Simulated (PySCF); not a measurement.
```xyz
20
charge 0, multiplicity 1
C     3.5108    0.1714    0.0144
O     2.3730   -0.6226    0.1031
Si    1.0076   -0.4814   -0.7780
Si    0.0611    1.6592   -0.6219
Si   -2.2728    1.5379   -0.5961
Si   -3.1086   -0.4432    0.2786
S    -2.1515   -2.1467   -0.6509
Si   -0.1536   -2.2322    0.1568
H     3.9923    0.0451   -0.9580
H     3.2555    1.2268    0.1408
H     4.2026   -0.1304    0.8007
H     1.3468   -0.7112   -2.2037
H     0.5248    2.3260    0.6130
H     0.5581    2.5881   -1.6560
H    -2.8733    2.6435    0.1646
H    -2.7872    1.7394   -1.9584
H    -2.8504   -0.5985    1.7132
H    -4.5127   -0.7672    0.0588
H     0.2100   -3.6063   -0.1782
H    -0.3376   -2.1869    1.6120
```

Work out the structure from the coordinates.

It has 20 atoms: 1 carbon, 12 hydrogen, 1 oxygen, 1 sulfur and 5 silicon (CH₁₂OSSi₅). Its SMILES string is `CO[Si@@H]1[SiH2][SiH2][SiH2]S[SiH2]1`. Independent rings (smallest set): 1 of 6 members. Among its groups: Si–H bond, Si–O bond. The point group is C1. Coordination: 1 C tetrahedral; 1 O bent; 5 Si tetrahedral; 1 S bent.

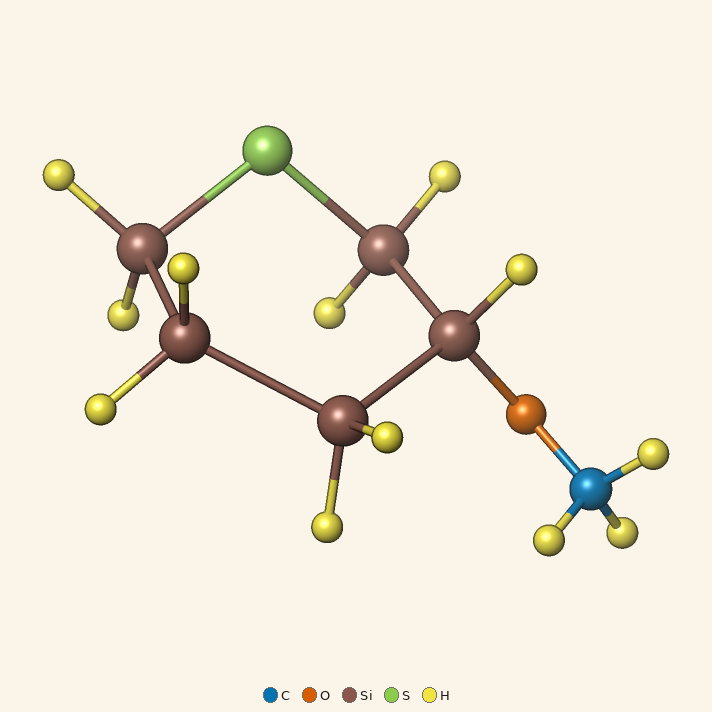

Simulated data, not a measurement (program: PySCF).

The PBE0/pcSseg-1 NMR shielding run behind this (20 atoms in its input) needed 1.7 min (wall time) on one thread of Arm Neoverse N1, with a peak memory of 1.1 GiB. The host was shared with other jobs.
